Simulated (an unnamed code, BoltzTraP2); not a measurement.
# CsCuBr2 (invented, CuAu-ordered zincblende type): deformation potentials from strained cells

Wanted: volume and shear deformation potentials of CsCuBr2 (invented, CuAu-ordered zincblende type), with elastic constants from the same runs. The cell was relaxed beforehand at this level; its volume lies 12.4 % under that of the starting entry.

Program: the unnamed code. Level of theory: DFT PBE, scalar-relativistic, plane waves, PAW. Results are calculated unless marked as measured.

## Step 1: Starting point

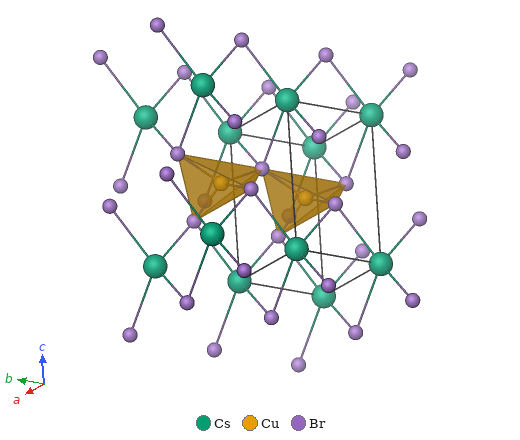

The cell as given, from a free direction (caesium teal, copper orange, bromine purple). 1×2×1 cells are drawn. Some periodic images of atoms are drawn too.

## Step 2: Tighter thresholds

The runs that follow take small differences, which need a base closer to rest than an ordinary relaxation gives.

Input file input.yaml:

```yaml
crystal:
  lattice:
    - [4.644885591, 0.0, 0.0]
    - [0.0, 4.644885591, 0.0]
    - [0.0, 0.0, 7.2366186843]
  atoms:
    - { symbol: Cs, position: [0.0, 0.0, 0.0] }
    - { symbol: Cu, position: [0.5, 0.5, 0.5] }
    - { symbol: Br, position: [0.0, 0.5, 0.3530669792] }
    - { symbol: Br, position: [0.5, 0.0, 0.6469330208] }
kpoints:
  mp_grid: { grid: [6, 6, 4] }
hamiltonian:
  xc: pbe
scf:
  occupations: { method: fixed }
output:
  forces: true
  stress: true
  eigenvalues: true
relax:
  adjacent_minimum: "off"
  f_tol: 0.001
  max_steps: 60
  cell: { stress_tol: 0.01 }
```

Started as:

```
$ dft run input.yaml --threads 2 --pin off --max-ram 5120MiB --backend cpu --events-out ev --progress --plain --runs-dir out
```

Numbers of over 12 decimals in the logs are rounded to 6 here.

Log:

```text
Engine: dft, aarch64-unknown-linux-gnu
Pseudopotentials: kind: paw
Pseudopotential: Cs, paw, valence charge 9, recommended cutoff 420 eV (normal), Cs.paw
Pseudopotential: Cu, paw, valence charge 19, recommended cutoff 420 eV (normal), Cu.paw
Pseudopotential: Br, paw, valence charge 7, recommended cutoff 420 eV (normal), Br.paw
Functional definition: PBE
  parameter kappa = 0.804
[...]
F+E_penalty+E_count = -17865.86482246 eV   max|allowed force component| = 8.883e-4 eV/Å   (the final SCF, on the basis selected at the relaxed cell)
  cell:  # Å, volume = 156.1298 Å³
    - [4.644885591, 0.0, 0.0]
    - [0.0, 4.644885591, 0.0]
    - [0.0, 0.0, 7.2366186843]
  atoms:
    - { symbol: Cs, position: [0.0, 0.0, 0.0] }
    - { symbol: Cu, position: [0.5, 0.5, 0.5] }
    - { symbol: Br, position: [0.0, 0.5, 0.3530669792] }
    - { symbol: Br, position: [0.5, 0.0, 0.6469330208] }
[key lines of the parts left out:]
SCF converged after 7 iterations
Free energy (F): -17865.864822 eV
Fermi energy:    3.769389 eV
P = ⅓ Tr σ = 0.0082 GPa (0.082 kbar)
```

The job ended after 13 s (2 threads of Arm Neoverse V2, shared host; peak memory 0.43 GiB).

Little changed from the start: no atom moved by 0.005 Å and no cell edge by 0.1 %.

Numbers from this step:

| Item | Value |
| --- | --- |
| free energy | -17865.8648 eV |
| pressure | 0.008182 GPa |
| energy per atom | -4466.4662 eV |
| volume per atom | 39.03 Å³ |
| VBM k | 0.1667, 0.1667, 0 |
| CBM k | 0, 0, 0 |
| gap on the ground-state mesh | 1.024 eV |
| direct gap on the ground-state mesh | 1.189 eV |

## Step 3: Effective masses

Central differences along 13 directions give the curvature at each extremum. Two step lengths are used, which the caption names.

input.yaml, the sections that differ from step 2:

```yaml
scf:
  occupations: { method: gaussian, width: 0.01 }
  n_extra_bands: 10
output:
  eigenvalues: true
  eigenstates:
    kpoints:
      - [0.0, 0.0, 0.0]
      - [0.005914052, 0.0, 0.0]
      - [0.0, 0.005914052, 0.0]
      - [0.0, 0.0, 0.009213949]
      - [0.004181866, 0.004181866, 0.0]
      - [0.004181866, -0.004181866, 0.0]
      - [0.004181866, 0.0, 0.006515246]
      - [0.004181866, 0.0, -0.006515246]
      [... 98 more points cut here ...]
checkpoint:
  read: start.run
  write: ck
  compress: false
  write_wavefunctions: false
  write_every: 100000
# crystal, kpoints, hamiltonian: as in step 2
# relax: removed
```

Log:

```text
Warning: checkpoint.read: basis.xc_grid differs: saved 2, current 1 (points along each axis for each point of the dense box; where the key is left out runs that use forces, runs that use the stress, dielectric runs by a finite field, finite-displacement phonons, runs of phonons.displacement_patterns under a GGA or a meta-GGA, phonons by method: dfpt, dielectric runs by the response, runs on support functions, runs on [...]
[...]
--- Band table (eV; the first three rows and the last of 30) ---
  k-point 0: bands = [... 17 lower, 2.9627, 3.5388, 3.5388, 3.6041, 4.7933, 6.6162, 7.3753, 8.1072, ... 6 higher]
  k-point 1: bands = [... 17 lower, 2.9559, 3.5528, 3.5532, 3.5532, 5.1478, 6.7071, 7.1081, 8.2643, ... 6 higher]
  k-point 2: bands = [... 17 lower, 2.9497, 3.5170, 3.5678, 3.5678, 5.7617, 6.1573, 7.6365, 7.7109, ... 6 higher]
  k-point 29: bands = [... 17 lower, 2.8071, 2.8071, 3.3266, 3.3351, 6.8794, 7.6161, 7.6161, 9.2429, ... 6 higher]
[key lines of the parts left out:]
SCF converged after 3 iterations
Free energy (F): -17865.865092 eV
Fermi energy:    4.281392 eV
```

Run time: 23 s. Hardware: 2 threads; peak memory 0.53 GiB; 46 s of CPU time.

Numbers from this step:

```
free energy                     : -17865.8651 eV
energy per atom                 : -4466.4663 eV
gap                             : 1.024 eV
least direct gap at the extrema : 1.189 eV
```

Principal masses from central differences at 0.008 and 0.03 1/Å; none where several bands meet, where no mass tensor could be fitted or where the gap at the point is too small for a parabola. Band extrema:

```csv
band,point,k1,k2,k3,valleys in the zone,degeneracy,E - E_VBM (eV),direct gap there (eV),m1 (m_e),m2 (m_e),m3 (m_e),DOS mass of one valley (m_e),conductivity mass (m_e),non-parabolicity (1/eV)
conduction,Γ,0,0,0,1,1,1.024,1.189,0.319,0.319,0.446,0.356,0.352,-
valence,Γ-M 0.34,0.1681,0.1681,0,4,1,0,1.992,1.82,3.39,8.33,3.72,3.11,-
```

The refined gap is 1.024 eV, within a few meV of the value on the ground-state mesh. Spin–orbit coupling is left out, and with these heavy atoms it can move the edges and change the masses.

## Step 4: Strained cell: uniform, +0.5 %

Uniform scaling of the cell gives the volume potentials and the stiffness against it.

The cell differs from the one that the last finished run ended in (a 4.645 → 4.668 Å, b 4.645 → 4.668 Å, c 7.237 → 7.273 Å).

Input file input.yaml:

```yaml
crystal:
  lattice:
    - [4.668110019, 0.0, 0.0]
    - [0.0, 4.668110019, 0.0]
    - [0.0, 0.0, 7.2728017777]
  atoms:
    - { symbol: Cs, position: [0.0, 0.0, 0.0] }
    - { symbol: Cu, position: [0.5, 0.5, 0.5] }
    - { symbol: Br, position: [0.0, 0.5, 0.3530669792] }
    - { symbol: Br, position: [0.5, 0.0, 0.6469330208] }
kpoints:
  mp_grid: { grid: [6, 6, 4] }
hamiltonian:
  xc: pbe
scf:
  occupations: { method: gaussian, width: 0.01 }
  n_extra_bands: 7
output:
  forces: true
  stress: true
  eigenvalues: true
  eigenstates:
    kpoints:
      - [0.0, 0.0, 0.0]
      - [-0.168059322, -0.168059322, 0.0]
      - [-0.168059322, 0.168059322, 0.0]
  write_potential: true
  volumetric_format: npy
relax:
  adjacent_minimum: "off"
  f_tol: 0.002
  max_steps: 30
```

Log:

```text
[...]
k-point 29: bands = [... 17 lower, 2.7143, 2.7143, 3.2274, 3.2289, 6.7548, 7.4964, 7.4964, 9.0562, ... 3 higher]
--- Relaxed structure (2 steps of the walk, 2 accepted, 0 SCFs on fresh bases) ---
  F+E_penalty+E_count = -17865.86297613 eV   max|allowed force component| = 1.979e-3 eV/Å
  atoms:
    - { symbol: Cs, position: [0, 0.0, 0] }
    - { symbol: Cu, position: [0.5, 0.5, 0.5] }
    - { symbol: Br, position: [0, 0.5, 0.353331] }
    - { symbol: Br, position: [0.5, 0.0, 0.646669] }
[key lines of the parts left out:]
SCF converged after 5 iterations
Free energy (F): -17865.862976 eV
Fermi energy:    4.153985 eV
P = ⅓ Tr σ = -0.2563 GPa (-2.563 kbar)
```

The job ended after 13 s (2 threads; peak memory 0.44 GiB; 25 s of CPU time).

No atom moved by 0.005 Å in the relaxation.

From the run's Fermi level; bands 1 to 21 are filled. Levels at the listed points:

```csv
k1,k2,k3,band 19 (eV),band 20 (eV),band 21 (eV),band 22 (eV),band 23 (eV),band 24 (eV)
0,0,0,-0.7305,-0.7305,-0.6674,0.5039,2.359,3.058
-0.1681,-0.1681,0,-1.07,-0.9536,-0.504,1.461,2.921,3.311
-0.1681,0.1681,0,-1.07,-0.9536,-0.504,1.461,2.921,3.311
```

The pressure is -0.26 GPa.

## Step 5: Strained cell: uniform, -0.5 %

The opposite sign, so that central differences cancel the even orders.

The cell differs from the one that the last finished run ended in (a 4.668 → 4.622 Å, b 4.668 → 4.622 Å, c 7.273 → 7.200 Å).

input.yaml, as its differences from that of step 4:

```diff
@@ -2,5 +2,5 @@
   lattice:
-    - [4.668110019, 0.0, 0.0]
-    - [0.0, 4.668110019, 0.0]
-    - [0.0, 0.0, 7.2728017777]
+    - [4.621661163, 0.0, 0.0]
+    - [0.0, 4.621661163, 0.0]
+    - [0.0, 0.0, 7.2004355909]
   atoms:
```

Log:

```text
[...]
Crystal: 4 atoms, lattice volume = 153.800 Å³
Basis set: ecut = 420 eV, 2993 PW (Γ), exchange–correlation on 64×64×100 points (8 copies of the dense FFT grid, shifted against one another)
Bands: 28, of which v1, the nominal top of the filled ones, is band 21 counted from 1 (20 counted from 0)
Symmetry: 8 space group operations
[...]
k-point 29: bands = [... 17 lower, 2.9011, 2.9011, 3.4242, 3.4441, 7.0072, 7.7384, 7.7384, 9.4247, ... 3 higher]
--- Relaxed structure (3 steps of the walk, 3 accepted, 0 SCFs on fresh bases) ---
  F+E_penalty+E_count = -17865.86266666 eV   max|allowed force component| = 8.210e-6 eV/Å
  atoms:
    - { symbol: Cs, position: [0, 0.0, 0] }
    - { symbol: Cu, position: [0.5, 0.5, 0.500000] }
    - { symbol: Br, position: [0, 0.5, 0.352653] }
    - { symbol: Br, position: [0.5, 0.0, 0.647347] }
[key lines of the parts left out:]
SCF converged after 5 iterations
Free energy (F): -17865.862667 eV
Fermi energy:    4.410187 eV
P = ⅓ Tr σ = 0.2929 GPa (2.929 kbar)
```

Run time: 18 s. Hardware: 2 threads; peak memory 0.44 GiB; 35 s of CPU time.

Hardly anything moved in the relaxation; the energy changed by under 0.2 meV an atom.

From the run's Fermi level; bands 1 to 21 are filled. Levels at the listed points:

```csv
k1,k2,k3,band 19 (eV),band 20 (eV),band 21 (eV),band 22 (eV),band 23 (eV),band 24 (eV)
0,0,0,-0.7545,-0.7545,-0.6871,0.5207,2.311,3.131
-0.1681,-0.1681,0,-1.112,-0.9874,-0.5209,1.5,2.905,3.382
-0.1681,0.1681,0,-1.112,-0.9874,-0.5209,1.5,2.905,3.382
```

The pressure is 0.29 GPa.

## Step 6: Strained cell: along x, +0.5 %

A stretch along x gives the potentials and stresses for that axis.

The cell differs from the one that the last finished run ended in (a 4.622 → 4.668 Å, b 4.622 → 4.645 Å, c 7.200 → 7.237 Å).

input.yaml, as its differences from that of step 5:

```diff
@@ -2,5 +2,5 @@
   lattice:
-    - [4.621661163, 0.0, 0.0]
-    - [0.0, 4.621661163, 0.0]
-    - [0.0, 0.0, 7.2004355909]
+    - [4.668110019, 0.0, 0.0]
+    - [0.0, 4.644885591, 0.0]
+    - [0.0, 0.0, 7.2366186843]
   atoms:
```

Log:

```text
[...]
Crystal: 4 atoms, lattice volume = 156.910 Å³
Basis set: ecut = 420 eV, 3081 PW (Γ), exchange–correlation on 64×64×100 points (8 copies of the dense FFT grid, shifted against one another)
Bands: 28, of which v1, the nominal top of the filled ones, is band 21 counted from 1 (20 counted from 0)
Symmetry: 4 space group operations
[...]
--- Relaxed structure (3 steps of the walk, 3 accepted, 0 SCFs on fresh bases) ---
  F+E_penalty+E_count = -17865.86458010 eV   max|allowed force component| = 1.189e-3 eV/Å
  atoms:
    - { symbol: Cs, position: [0.0, 0.0, -0.000419807] }
    - { symbol: Cu, position: [0.500000, 0.5, 0.500086] }
    - { symbol: Br, position: [0.0, 0.5, 0.353602] }
    - { symbol: Br, position: [0.500000, 0.0, 0.646732] }
[key lines of the parts left out:]
SCF converged after 5 iterations
Free energy (F): -17865.864580 eV
Fermi energy:    4.236854 eV
P = ⅓ Tr σ = -0.0770 GPa (-0.770 kbar)
```

The job ended after 29 s (2 threads; peak memory 0.49 GiB; 56 s of CPU time).

Hardly anything moved in the relaxation; the energy changed by under 0.2 meV an atom.

From the run's Fermi level; bands 1 to 21 are filled. Levels at the listed points:

```csv
k1,k2,k3,band 19 (eV),band 20 (eV),band 21 (eV),band 22 (eV),band 23 (eV),band 24 (eV)
0,0,0,-0.746,-0.7389,-0.6774,0.5091,2.346,3.088
-0.1681,-0.1681,0,-1.089,-0.9691,-0.5092,1.473,2.917,3.338
-0.1681,0.1681,0,-1.089,-0.9691,-0.5092,1.473,2.917,3.338
```

## Step 7: Strained cell: along x, -0.5 %

The opposite sign, so that central differences cancel the even orders.

The cell differs from the one that the last finished run ended in (a 4.668 → 4.622 Å).

input.yaml, as its differences from that of step 6:

```diff
@@ -2,3 +2,3 @@
   lattice:
-    - [4.668110019, 0.0, 0.0]
+    - [4.621661163, 0.0, 0.0]
     - [0.0, 4.644885591, 0.0]
```

Log:

```text
[...]
Crystal: 4 atoms, lattice volume = 155.349 Å³
Basis set: ecut = 420 eV, 3049 PW (Γ), exchange–correlation on 64×64×100 points (8 copies of the dense FFT grid, shifted against one another)
Bands: 28, of which v1, the nominal top of the filled ones, is band 21 counted from 1 (20 counted from 0)
Symmetry: 4 space group operations
[...]
--- Relaxed structure (3 steps of the walk, 3 accepted, 0 SCFs on fresh bases) ---
  F+E_penalty+E_count = -17865.86449395 eV   max|allowed force component| = 1.608e-3 eV/Å
  atoms:
    - { symbol: Cs, position: [0.0, 0, 0.000421582] }
    - { symbol: Cu, position: [0.5, 0.500000, 0.499936] }
    - { symbol: Br, position: [0.0, 0.500000, 0.352444] }
    - { symbol: Br, position: [0.5, 0, 0.647198] }
[key lines of the parts left out:]
SCF converged after 5 iterations
Free energy (F): -17865.864494 eV
Fermi energy:    4.325692 eV
P = ⅓ Tr σ = 0.0954 GPa (0.954 kbar)
```

Wall time 28 s (2 threads); peak memory 0.49 GiB.

Hardly anything moved in the relaxation; the energy changed by under 0.2 meV an atom.

From the run's Fermi level; bands 1 to 21 are filled. Levels at the listed points:

```csv
k1,k2,k3,band 19 (eV),band 20 (eV),band 21 (eV),band 22 (eV),band 23 (eV),band 24 (eV)
0,0,0,-0.7461,-0.7386,-0.6772,0.5152,2.323,3.101
-0.1681,-0.1681,0,-1.094,-0.9717,-0.5154,1.488,2.909,3.354
-0.1681,0.1681,0,-1.094,-0.9717,-0.5154,1.488,2.909,3.354
```

(Part 1 of 2 ends here.)

[Launcher and loader lines and one remark on files are left out of these logs.]

[Logs are printed without paths, hosts, clocks, repeated set-up lines and the standing remarks that a program may print on its own settings, such as how far it seeks lower states.]

[Hosts, paths, dates, database ids (printed as entryN), source tags and the programs' standing remarks are cut or masked in the printed files.]
